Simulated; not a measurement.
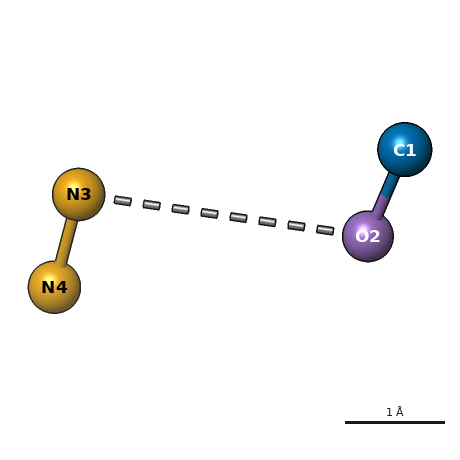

Two molecules or ions; the broken line marks their closest contact (measured against van der Waals radii). Geometry: a pair of rigid molecules at a changed separation. Program: an electronic-structure code.

Which two species are they?

Answer. CO and N2 (`N#N.[C-]#[O+]`).

How long is the contact?

Answer. O2···N3 is 3.05 Å.

Give the counterpoise-corrected interaction energy (kcal/mol, monomers kept as in the pair) with RHF-CCSD(T) (frozen core)/def2-TZVPPD; B3LYP-D4/def2-TZVPPD; ωB97M-V/def2-TZVPPD; PBE0-D4/def2-TZVPPD; PBE-D4/def2-TZVPPD.

```
                                level  interaction energy (kcal/mol)
RHF-CCSD(T) (frozen core)/def2-TZVPPD                            0.0
                 B3LYP-D4/def2-TZVPPD                           −0.1
                  ωB97M-V/def2-TZVPPD                           −0.1
                  PBE0-D4/def2-TZVPPD                           −0.2
                   PBE-D4/def2-TZVPPD                           −0.2
```

Cost: 15 timed runs behind this (inputs of 2 to 4 atoms) took 0.4 to 8.5 s of wall time each (median 0.8 s), on 2 threads (processor not recorded). The program was a development build.
